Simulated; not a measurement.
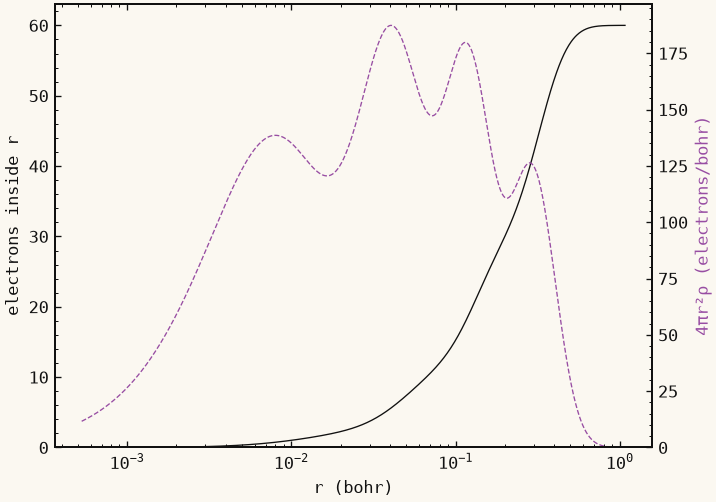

System: the Am³⁵⁺ ion, configuration [Kr] 4d10 4f14. Computed with the in-house radial solver: scalar-relativistic Kohn-Sham, BLYP, spin-unpolarised, spherical densities, point nucleus.

```
Z 95
configuration [Kr] 4d10 4f14
relativity scalar-relativistic
functional b88,lyp
spin unpolarised
nucleus point
c 137.035999084
```

The plot shows the number of electrons inside radius r (solid) and the radial density 4πr²ρ (dashed).

Question: Describe it and give its main numbers.

Answer: The count levels off at 60 electrons. Half of them lie within 0.200 bohr, 90 % within 0.423 bohr and 99 % within 0.612 bohr. The radial density has minima at 0.0165, 0.0720 and 0.205 bohr, where the count stands at 1.8, 10.8 and 30.6; these part the shells that the density resolves.

The run behind this needed 0.16 s of wall time on one thread (processor not recorded).
